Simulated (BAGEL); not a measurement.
**HF/3-21G (density fitting with cc-pvqz-jkfit) run of C5H8 (spiropentane)**

What is the energy change on altering one bond length of C5H8 (spiropentane) at HF/3-21G (density fitting with cc-pvqz-jkfit)? 

The calculation is run with BAGEL 1.2.2.

2 further runs of the same task are left out: 2 that didn't finish. Runs told in other sessions of the task aren't counted.

## (1) Starting point

C5H8: 13 atoms, total charge 0, spin state singlet. SMILES: `C1CC12CC2`. Geometry: relaxed at PBE0-D4/def2-TZVP.

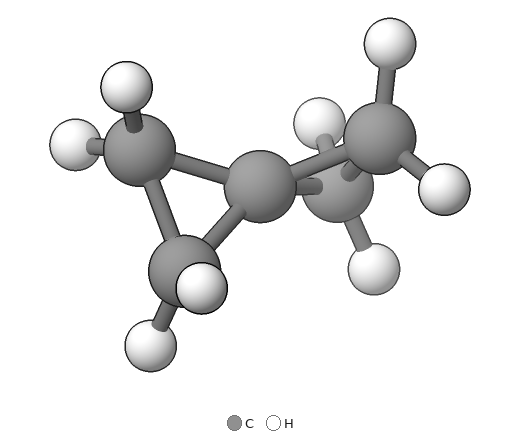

The structure, seen from a chosen angle (carbon grey, hydrogen white).

## (2) The energy at HF/3-21G (density fitting with cc-pvqz-jkfit)

job.json reads:

```json
{ "bagel": [

{
  "title": "molecule",
  "basis": "3-21g",
  "df_basis": "cc-pvqz-jkfit",
  "angstrom": true,
  "geometry": [
    { "atom": "C", "xyz": [   -0.628060,    0.286420,    1.300910 ] },
    { "atom": "C", "xyz": [   -1.017930,   -0.940960,    0.497180 ] },
    { "atom": "C", "xyz": [    0.000000,    0.000020,    0.000010 ] },
    { "atom": "C", "xyz": [    1.364390,   -0.073670,   -0.549380 ] },
    { "atom": "C", "xyz": [    0.281610,    0.728210,   -1.248690 ] },
    { "atom": "H", "xyz": [   -0.044530,    0.131660,    2.201560 ] },
    { "atom": "H", "xyz": [   -1.346770,    1.096080,    1.360470 ] },
    { "atom": "H", "xyz": [   -1.994280,   -0.942410,    0.025600 ] },
    { "atom": "H", "xyz": [   -0.692030,   -1.906820,    0.866690 ] },
    { "atom": "H", "xyz": [    1.684080,   -0.998620,   -1.016190 ] },
    { "atom": "H", "xyz": [    2.153040,    0.477550,   -0.049550 ] },
    { "atom": "H", "xyz": [   -0.114270,    0.333180,   -2.177600 ] },
    { "atom": "H", "xyz": [    0.354750,    1.809360,   -1.211000 ] }
  ]
},
{ "title": "hf" },
{ "title": "print", "file": "orbitals.molden", "orbitals": true }

]}
```

On the command line:

```console
$ BAGEL_NUM_THREADS=1 BAGEL job.json > job.out
```

Standard output:

```text
* using 1 threads per process

  ===============================================================
  ===============================================================

  *** Geometry ***

  { "atom" : "C", "xyz" : [     -1.186861,      0.541255,      2.458364 ] },
  { "atom" : "C", "xyz" : [     -1.923609,     -1.778157,      0.939534 ] },
  { "atom" : "C", "xyz" : [      0.000000,      0.000038,      0.000019 ] },
  { "atom" : "C", "xyz" : [      2.578323,     -0.139216,     -1.038178 ] },
  { "atom" : "C", "xyz" : [      0.532166,      1.376117,     -2.359682 ] },
  { "atom" : "H", "xyz" : [     -0.084150,      0.248801,      4.160345 ] },
  { "atom" : "H", "xyz" : [     -2.545026,      2.071291,      2.570916 ] },
  { "atom" : "H", "xyz" : [     -3.768643,     -1.780897,      0.048377 ] },
  { "atom" : "H", "xyz" : [     -1.307747,     -3.603368,      1.637807 ] },
  { "atom" : "H", "xyz" : [      3.182450,     -1.887118,     -1.920321 ] },
  { "atom" : "H", "xyz" : [      4.068656,      0.902439,     -0.093636 ] },
  { "atom" : "H", "xyz" : [     -0.215939,      0.629619,     -4.115068 ] },
  { "atom" : "H", "xyz" : [      0.670380,      3.419195,     -2.288458 ] },

  Number of auxiliary basis functions:      938

  Since a DF basis is specified, we compute 2- and 3-index integrals:
    o Being stored without compression. Storage requirement is 0.028 GB

  Number of basis functions:       61
  Number of electrons      :       38

    * METHOD: MOLECULE                             1.05

  *** RHF ***

  === Nuclear Repulsion ===
   171.2821780888

      * DIIS with orbital gradients will be used.

  === RHF iteration (3-21g) ===
      0       -192.73800500          0.01638683           0.13
      1       -192.81317013          0.00386634           0.12
      2       -192.81917583          0.00161251           0.13
      3       -192.81999054          0.00017105           0.12
      4       -192.82000252          0.00005187           0.12
      5       -192.82000368          0.00000569           0.12
      6       -192.82000370          0.00000177           0.12
      7       -192.82000371          0.00000012           0.12
      8       -192.82000371          0.00000003           0.12
      9       -192.82000371          0.00000001           0.12
    * SCF iteration converged.

    * Permanent dipole moment:
           (    0.000002,     0.000009,     0.000001) a.u.

    * METHOD: HF                                   1.46

    * METHOD: PRINT                                0.01

  ===============================================================
```

Wall time 2.7 s (1 thread of Arm Neoverse V1, shared host); peak memory 0.14 GiB.

## (3) The distorted shape at the same level

input.json reads:

```json
{ "bagel" : [

{
  "title" : "molecule",
  "basis" : "3-21g",
  "df_basis" : "cc-pvqz-jkfit",
  "angstrom" : true,
  "geometry" : [
    { "atom" : "C", "xyz" : [      -0.139894,       0.287145,       1.536696 ] },
    { "atom" : "C", "xyz" : [      -0.529764,      -0.940235,       0.732966 ] },
    { "atom" : "C", "xyz" : [       0.488166,       0.000745,       0.235796 ] },
    { "atom" : "C", "xyz" : [       1.852556,      -0.072945,      -0.313594 ] },
    { "atom" : "C", "xyz" : [       0.769776,       0.728935,      -1.012904 ] },
    { "atom" : "H", "xyz" : [       0.443636,       0.132385,       2.437346 ] },
    { "atom" : "H", "xyz" : [      -0.858604,       1.096805,       1.596256 ] },
    { "atom" : "H", "xyz" : [      -1.994280,      -0.942410,       0.025600 ] },
    { "atom" : "H", "xyz" : [      -0.203864,      -1.906095,       1.102476 ] },
    { "atom" : "H", "xyz" : [       2.172246,      -0.997895,      -0.780404 ] },
    { "atom" : "H", "xyz" : [       2.641206,       0.478275,       0.186236 ] },
    { "atom" : "H", "xyz" : [       0.373896,       0.333905,      -1.941814 ] },
    { "atom" : "H", "xyz" : [       0.842916,       1.810085,      -0.975214 ] }
  ]
},

{
  "title" : "hf"
},

{
  "title" : "print",
  "file" : "orbitals.molden",
  "orbitals" : true
}

]}
```

On the command line:

```console
$ BAGEL_NUM_THREADS=1 BAGEL input.json > input.out
```

Standard output:

```text
* using 1 threads per process

  ===============================================================
  ===============================================================

  *** Geometry ***

  { "atom" : "C", "xyz" : [     -0.264361,      0.542625,      2.903935 ] },
  { "atom" : "C", "xyz" : [     -1.001109,     -1.776787,      1.385105 ] },
  { "atom" : "C", "xyz" : [      0.922500,      0.001408,      0.445590 ] },
  { "atom" : "C", "xyz" : [      3.500823,     -0.137846,     -0.592607 ] },
  { "atom" : "C", "xyz" : [      1.454666,      1.377488,     -1.914111 ] },
  { "atom" : "H", "xyz" : [      0.838351,      0.250171,      4.605916 ] },
  { "atom" : "H", "xyz" : [     -1.622526,      2.072661,      3.016487 ] },
  { "atom" : "H", "xyz" : [     -3.768643,     -1.780897,      0.048377 ] },
  { "atom" : "H", "xyz" : [     -0.385247,     -3.601998,      2.083378 ] },
  { "atom" : "H", "xyz" : [      4.104950,     -1.885748,     -1.474750 ] },
  { "atom" : "H", "xyz" : [      4.991156,      0.903809,      0.351935 ] },
  { "atom" : "H", "xyz" : [      0.706561,      0.630989,     -3.669497 ] },
  { "atom" : "H", "xyz" : [      1.592880,      3.420565,     -1.842887 ] },

  Number of auxiliary basis functions:      938

  Since a DF basis is specified, we compute 2- and 3-index integrals:
    o Being stored without compression. Storage requirement is 0.028 GB

  Number of basis functions:       61
  Number of electrons      :       38

    * METHOD: MOLECULE                             1.04

  *** RHF ***

  === Nuclear Repulsion ===
   169.4827953925

      * DIIS with orbital gradients will be used.

  === RHF iteration (3-21g) ===
      0       -192.64668388          0.01634435           0.11
      1       -192.72386715          0.00423691           0.12
      2       -192.73108205          0.00186207           0.11
      3       -192.73223013          0.00023280           0.11
      4       -192.73225518          0.00008088           0.12
      5       -192.73225890          0.00001412           0.11
      6       -192.73225904          0.00000522           0.12
      7       -192.73225906          0.00000191           0.11
      8       -192.73225906          0.00000026           0.11
      9       -192.73225906          0.00000009           0.11
     10       -192.73225906          0.00000003           0.11
     11       -192.73225906          0.00000001           0.11
     12       -192.73225906          0.00000000           0.12
    * SCF iteration converged.

    * Permanent dipole moment:
           (   -0.248605,    -0.083970,    -0.063274) a.u.

    * METHOD: HF                                   1.71

    * METHOD: PRINT                                0.01

  ===============================================================
```

Wall time 2.9 s (1 thread of Arm Neoverse V1, shared host); peak memory 0.14 GiB.

## (4) What came out

Level: HF/3-21G (density fitting with cc-pvqz-jkfit).

```
                                                         quantity          value
                                        first shape: total energy  -192.82000 Eh
                                       first shape: dipole moment         0.00 D
                                         first shape: HOMO energy      -10.64 eV
                                         first shape: LUMO energy        7.37 eV
                                       first shape: HOMO–LUMO gap       18.01 eV
                                    distorted shape: total energy  -192.73226 Eh
                                   distorted shape: dipole moment         0.69 D
                                     distorted shape: HOMO energy      -10.50 eV
                                     distorted shape: LUMO energy        4.53 eV
                                   distorted shape: HOMO–LUMO gap       15.02 eV
energy change with the C2–H8 bond stretched from 1.084 to 1.626 Å       2.388 eV
```

**Reading.** With the C2–H8 bond stretched from 1.084 to 1.626 Å the energy rises by 2.39 eV (230 kJ/mol). The first shape isn't relaxed at this level, so the change isn't measured from a minimum.
